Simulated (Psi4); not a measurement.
Run report: GeCl, geometry relaxation (part 1 of 2)

System: GeCl, multiplicity 2.
Method: HF/def2-SVP, UHF (Psi4 1.11).

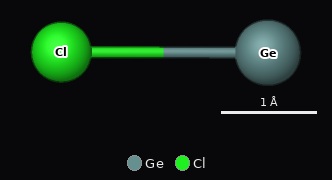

*The starting structure (ball-and-stick view, seen on its broad side). Sticks mark near contacts.*

Bond lengths as drawn: Cl–Ge 2.18 Å.

Input (job.inp):
```
memory 1600 mb

molecule molecule1 {
  0 2
  Ge    -0.762800     0.035600    -0.410300
  Cl     0.641600    -1.519100     0.191000
  units angstrom
  symmetry c1
}

set {
  basis def2-SVP
  reference uhf
  geom_maxiter 50
}

energy_value, wavefunction = optimize('hf', return_wfn=True)
```

Launched with:
```bash
psi4 -n 1 job.inp job.out
```

Log:
```
Psi4 1.11 release

gradient() will perform analytic gradient computation.

   => Loading Basis Set <=

    Name: DEF2-SVP
    Role: ORBITAL
    Keyword: BASIS

         ---------------------------------------------------------
                                   SCF
                              UHF Reference
                        1 Threads,   1525 MiB Core
         ---------------------------------------------------------

  ==> Geometry <==

    Molecular point group: c1
    Full point group: C_inf_v

    Geometry (in Angstrom), charge = 0, multiplicity = 2:

       Center              X                  Y                   Z               Mass
    ------------   -----------------  -----------------  -----------------  -----------------
         GE          -0.000000000000     0.000000000000     0.699979733232    73.921177761000
         CL           0.000000000000    -0.000000000000    -1.479697568572    34.968852682000

  Running in c1 symmetry.

  Rotational constants: A = ************  B =      0.14947  C =      0.14947 [cm^-1]
  Rotational constants: A = ************  B =   4480.95574  C =   4480.95574 [MHz]
  Nuclear repulsion =  132.071110877839857

  Charge       = 0
  Multiplicity = 2
  Electrons    = 49
  Nalpha       = 25
  Nbeta        = 24

  ==> Algorithm <==

  SCF Algorithm Type is DF.
  DIIS enabled.
  MOM disabled.
  Fractional occupation disabled.
  Guess Type is SAD.
  Energy threshold   = 1.00e-08
  Density threshold  = 1.00e-08
  Integral threshold = 1.00e-12

  ==> Primary Basis <==

  Basis Set: DEF2-SVP
    Blend: DEF2-SVP
    Number of shells: 20
    Number of basis functions: 50
    Number of Cartesian functions: 54
    Spherical Harmonics?: true
    Max angular momentum: 2

   => Loading Basis Set <=

    Name: (DEF2-SVP AUX)
    Role: JKFIT
    Keyword: DF_BASIS_SCF

  ==> Integral Setup <==

  DFHelper Memory: AOs need 0.009 GiB; user supplied 1.118 GiB.
  SCF_SUBTYPE=INCORE selected. In-core MEM_DF algorithm will be used.
  Using in-core AOs.

  ==> MemDFJK: Density-Fitted J/K Matrices <==

    J tasked:                   Yes
    K tasked:                   Yes
    wK tasked:                   No
    Memory [MiB]:              1144
    Algorithm:                 Core
    Schwarz Cutoff:           1E-12
    Mask sparsity (%):       2.4000
    Fitting Condition:        1E-10

   => Auxiliary Basis Set <=

  Basis Set: (DEF2-SVP AUX)
    Blend: DEF2-UNIVERSAL-JKFIT
    Number of shells: 98
    Number of basis functions: 394
    Number of Cartesian functions: 526
    Spherical Harmonics?: true
    Max angular momentum: 5

  Minimum eigenvalue in the overlap matrix is 2.9689895630E-02.
  Reciprocal condition number of the overlap matrix is 9.7951760912E-03.
    Using symmetric orthogonalization.

  ==> Pre-Iterations <==

  SCF Guess: Superposition of Atomic Densities via on-the-fly atomic UHF (no occupation information).

   -------------------------
    Irrep   Nso     Nmo
   -------------------------
     A         50      50
   -------------------------
    Total      50      50
   -------------------------

  ==> Iterations <==

                           Total Energy        Delta E     RMS |[F,P]|

   @DF-UHF iter SAD: -2529.84325361578476   -2.52984e+03   0.00000e+00
   @DF-UHF iter   1: -2533.47472624323746   -3.63147e+00   4.03922e-02 DIIS/ADIIS
   @DF-UHF iter   2: -2534.06307357051628   -5.88347e-01   3.06737e-02 DIIS/ADIIS
   @DF-UHF iter   3: -2534.46837082432467   -4.05297e-01   2.91615e-03 DIIS/ADIIS
   @DF-UHF iter   4: -2534.47338594520534   -5.01512e-03   3.23991e-04 DIIS/ADIIS
   @DF-UHF iter   5: -2534.47368692858845   -3.00983e-04   1.31341e-04 DIIS/ADIIS
   @DF-UHF iter   6: -2534.47375813234066   -7.12038e-05   4.86819e-05 DIIS
   @DF-UHF iter   7: -2534.47377403743167   -1.59051e-05   1.48372e-05 DIIS
   @DF-UHF iter   8: -2534.47377560369387   -1.56626e-06   6.03015e-06 DIIS
   @DF-UHF iter   9: -2534.47377588518520   -2.81491e-07   2.90663e-06 DIIS
   @DF-UHF iter  10: -2534.47377596592787   -8.07427e-08   1.13476e-06 DIIS
   @DF-UHF iter  11: -2534.47377597786090   -1.19330e-08   2.81514e-07 DIIS
   @DF-UHF iter  12: -2534.47377597840568   -5.44787e-10   8.44574e-08 DIIS
   @DF-UHF iter  13: -2534.47377597845798   -5.22959e-11   2.82001e-08 DIIS
   @DF-UHF iter  14: -2534.47377597846571   -7.73070e-12   6.63260e-09 DIIS
  Energy and wave function converged.

  ==> Post-Iterations <==

   @Spin Contamination Metric:   1.326456994E-02
   @S^2 Expected:                7.500000000E-01
   @S^2 Observed:                7.632645699E-01
   @S   Expected:                5.000000000E-01
   @S   Observed:                5.000000000E-01

    Orbital Energies [Eh]
    ---------------------

    Alpha Occupied:

       1A   -405.237931     2A   -104.775665     3A    -52.165190
       4A    -46.265903     5A    -46.265167     6A    -46.264064
       7A    -10.538940     8A     -8.012771     9A     -8.011953
      10A     -8.010797    11A     -7.223245    12A     -5.198756
      13A     -5.198416    14A     -5.194501    15A     -1.673078
      16A     -1.670810    17A     -1.668674    18A     -1.665187
      19A     -1.663667    20A     -1.072840    21A     -0.651736
      22A     -0.476721    23A     -0.458914    24A     -0.437589
      25A     -0.283743

    Alpha Virtual:

      26A      0.000951    27A      0.122118    28A      0.244696
      29A      0.464804    30A      0.468836    31A      0.486723
      32A      0.516097    33A      0.517222    34A      0.526475
      35A      0.548798    36A      0.683792    37A      0.827686
      38A      1.053335    39A      1.053368    40A      1.087345
      41A      1.088007    42A      1.155978    43A      1.235945
      44A      1.239291    45A      1.551383    46A      2.699685
      47A      2.699881    48A      2.746286    49A      2.754912
      50A      2.846411

    Beta Occupied:

       1A   -405.235853     2A   -104.774969     3A    -52.164732
       4A    -46.265146     5A    -46.264007     6A    -46.261189
       7A    -10.538199     8A     -8.012663     9A     -8.010791
      10A     -8.008589    11A     -7.219643    12A     -5.198753
      13A     -5.194803    14A     -5.183727    15A     -1.673297
      16A     -1.671231    17A     -1.664960    18A     -1.660128
      19A     -1.660084    20A     -1.066284    21A     -0.601991
      22A     -0.459212    23A     -0.451934    24A     -0.410090

    Beta Virtual:

      25A      0.015742    26A      0.059989    27A      0.139752
      28A      0.261786    29A      0.473922    30A      0.495177
      31A      0.529414    32A      0.550964    33A      0.574419
      34A      0.575134    35A      0.583133    36A      0.697940
      37A      0.830933    38A      1.058959    39A      1.059011
      40A      1.087954    41A      1.095268    42A      1.161027
      43A      1.239662    44A      1.249095    45A      1.555168
      46A      2.717073    47A      2.718462    48A      2.748099
      49A      2.772182    50A      2.854901

    Final Occupation by Irrep:
              A
    DOCC [    24 ]
    SOCC [     1 ]
    NA   [    25 ]
    NB   [    24 ]

  @DF-UHF Final Energy: -2534.47377597846571

   => Energetics <=

    Nuclear Repulsion Energy =            132.0711108778398568
    One-Electron Energy =               -3793.3512458803515983
    Two-Electron Energy =                1126.8063590240460599
    Total Energy =                      -2534.4737759784657101

  UHF NO Occupations:
  HONO-2 :   23  A 1.9997743
  HONO-1 :   24  A 1.9938064
  HONO-0 :   25  A 1.0000000
  LUNO+0 :   26  A 0.0061936
  LUNO+1 :   27  A 0.0002257
  LUNO+2 :   28  A 0.0001109
  LUNO+3 :   29  A 0.0000599

Computation Completed

Properties will be evaluated at   0.000000,   0.000000,   0.000000 [a0]

Properties computed using the SCF density matrix

 Multipole Moments:

 ------------------------------------------------------------------------------------
     Multipole            Electronic (a.u.)      Nuclear  (a.u.)        Total (a.u.)
 ------------------------------------------------------------------------------------

 L = 1.  Multiply by 2.5417464519 to convert [e a0] to [Debye]
 Dipole X            :         -0.0000000            0.0000000           -0.0000000
 Dipole Y            :         -0.0000000           -0.0000000           -0.0000000
 Dipole Z            :          5.9757175           -5.2071539            0.7685636
 Magnitude           :                                                    0.7685636

 ------------------------------------------------------------------------------------

	total time  =          1 seconds =       0.02 minutes

         ------------------------------------------------------------
                                   SCF GRAD
         ------------------------------------------------------------

  ==> Geometry <==

    Molecular point group: c1
    Full point group: C_inf_v

    Geometry (in Angstrom), charge = 0, multiplicity = 2:

       Center              X                  Y                   Z               Mass
    ------------   -----------------  -----------------  -----------------  -----------------
         GE          -0.000000000000     0.000000000000     0.699979733232    73.921177761000
         CL           0.000000000000    -0.000000000000    -1.479697568572    34.968852682000

  Nuclear repulsion =  132.071110877839857

  ==> Basis Set <==

  Basis Set: DEF2-SVP
    Blend: DEF2-SVP
    Number of shells: 20
    Number of basis functions: 50
    Number of Cartesian functions: 54
    Spherical Harmonics?: true
    Max angular momentum: 2

  ==> DFJKGrad: Density-Fitted SCF Gradients <==

    Gradient:                    1
    J tasked:                  Yes
    K tasked:                  Yes
    wK tasked:                  No
    Integrals threads:           1
    Memory [MiB]:             1144
    Schwarz Cutoff:          1E-12
    Fitting Condition:       1E-10

   => Auxiliary Basis Set <=

  Basis Set: (DEF2-SVP AUX)
    Blend: DEF2-UNIVERSAL-JKFIT
    Number of shells: 98
    Number of basis functions: 394
    Number of Cartesian functions: 526
    Spherical Harmonics?: true
    Max angular momentum: 5

  -Total Gradient:
     Atom            X                  Y                   Z
    ------   -----------------  -----------------  -----------------
       1       -0.000000000001     0.000000000000    -0.005993664281
       2        0.000000000001    -0.000000000000     0.005993664398

	total time  =          0 seconds =       0.00 minutes

    			-----------------------------------------

    			 OPTKING 3.0: for geometry optimizations

    			        with contributions from

    			-----------------------------------------

	                            ===> Fragment 1 <==

	 Z (Atomic Numbers)          Masses                          Geom
	      32.000000            73.921178         -0.00000000  0.00000000  1.32276999
	      17.000000            34.968853          0.00000000 -0.00000000 -2.79622315

	 - Coordinate -           - BOHR/RAD -       - ANG/DEG -
	 R(1,2)           =         4.118993           2.179677

	        --- Internal Coordinate Step in ANG or DEG, aJ/ANG or AJ/DEG ---
	-------------------------------------------------------------------------------
	           Coordinate      Previous         Force          Change          New
	           ----------      --------        ------          ------        ------
	               R(1,2)       2.17968        0.04938        0.01577       2.19544
	-------------------------------------------------------------------------------

	                                 ==> Convergence Check <==

	Measures of convergence in internal coordinates in au.

	Criteria marked as inactive (o), active & met (*), and active & unmet ( ).

	----------------------------------------------------------------------------------------------~
	   Step    Total Energy     Delta E     Max Force     RMS Force      Max Disp      RMS Disp   ~
	----------------------------------------------------------------------------------------------~
	  Convergence Criteria     1.00e-06 *    3.00e-04 *             o    1.20e-03 *             o~
	----------------------------------------------------------------------------------------------~
	     1   -2534.47377598   -2.53e+03      5.99e-03      5.99e-03 o    2.98e-02      2.98e-02 o  ~
	----------------------------------------------------------------------------------------------

Next Geometry in Ang
	Fragment 1 (Ang)

	   Ge  -0.0000000000   0.0000000000   0.7078632748
	   Cl   0.0000000000  -0.0000000000  -1.4875811101

    Structure for next step:
    Molecular point group: c1
    Full point group: C_inf_v

    Geometry (in Angstrom), charge = 0, multiplicity = 2:

    GE          -0.000000000000     0.000000000000     0.705043161029
    CL           0.000000000000    -0.000000000000    -1.490401223900

gradient() will perform analytic gradient computation.

  ==> Geometry <==

    Molecular point group: c1
    Full point group: C_inf_v

    Geometry (in Angstrom), charge = 0, multiplicity = 2:

       Center              X                  Y                   Z               Mass
    ------------   -----------------  -----------------  -----------------  -----------------
         GE          -0.000000000000     0.000000000000     0.705043161029    73.921177761000
         CL           0.000000000000    -0.000000000000    -1.490401223900    34.968852682000

  Running in c1 symmetry.

  Rotational constants: A = ************  B =      0.14733  C =      0.14733 [cm^-1]
  Rotational constants: A = ************  B =   4416.82485  C =   4416.82485 [MHz]
  Nuclear repulsion =  131.122612160243591

  Charge       = 0
  Multiplicity = 2
  Electrons    = 49
  Nalpha       = 25
  Nbeta        = 24

  ==> Algorithm <==

  SCF Algorithm Type is DF.
  DIIS enabled.
  MOM disabled.
  Fractional occupation disabled.
  Guess Type is READ.
  Energy threshold   = 1.00e-08
  Density threshold  = 1.00e-08
  Integral threshold = 1.00e-12

   => Loading Basis Set <=

    Name: DEF2-SVP
    Role: ORBITAL
    Keyword: BASIS

  Reading orbitals from file scr/job.molecule1.998379.180.npy, no projection.

   => Auxiliary Basis Set <=

  Basis Set: (DEF2-SVP AUX)
    Blend: DEF2-UNIVERSAL-JKFIT
    Number of shells: 98
    Number of basis functions: 394
    Number of Cartesian functions: 526
    Spherical Harmonics?: true
    Max angular momentum: 5

  Minimum eigenvalue in the overlap matrix is 3.0310674489E-02.
  Reciprocal condition number of the overlap matrix is 1.0046279671E-02.
    Using symmetric orthogonalization.

  ==> Pre-Iterations <==

  SCF Guess: Orbitals guess was supplied from a previous computation.

   -------------------------------------------------------
    Irrep   Nso     Nmo     Nalpha   Nbeta   Ndocc  Nsocc
   -------------------------------------------------------
     A         50      50      25      24      24       1
   -------------------------------------------------------
    Total      50      50      25      24      24       1
   -------------------------------------------------------

  ==> Iterations <==

                           Total Energy        Delta E     RMS |[F,P]|
```

Cost: the Psi4 run behind this (2 atoms in its input) took 5.7 s on one thread of Intel Xeon Platinum 8259CL (Skylake/Cascade Lake). The host was shared with other jobs.
